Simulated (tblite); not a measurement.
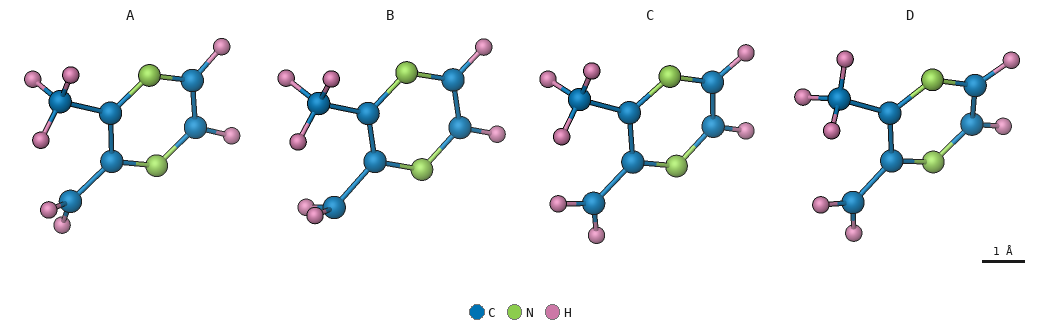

4 geometries from one relaxation of C₆H₇N₂ (multiplicity 2), in shuffled order. A ball-and-stick model, seen at a tilt.

The calculation used tblite, GFN2-xTB geometry optimisation, gas phase. 

**Order the frames from highest to lowest energy.**

B, A, C, D. They are steps 0, 12, 31, 87, at +102.0 kJ/mol, +28.6 kJ/mol, +3.63 kJ/mol relative to the last. The energy falls by 102.0 kJ/mol in 87 geometry steps. The largest move after the best rigid fit is that of an H atom, 0.91 Å. Largest moves by element: H 0.91 Å, N 0.34 Å, C 0.25 Å. Some distances before and after: C–C 1.480 → 1.368 Å, C–C 1.376 → 1.449 Å, C–N 1.365 → 1.303 Å, C–N 1.363 → 1.325 Å. Bond angles that change, for instance: C–C–H 114.6° → 122.0°, C–C–H 113.6° → 119.6°, N–C–C 121.0° → 117.0°. Groups turn about C–C by about 40°. The run took 0.74 s on 1 thread of Arm Neoverse N1, with other jobs on the host.
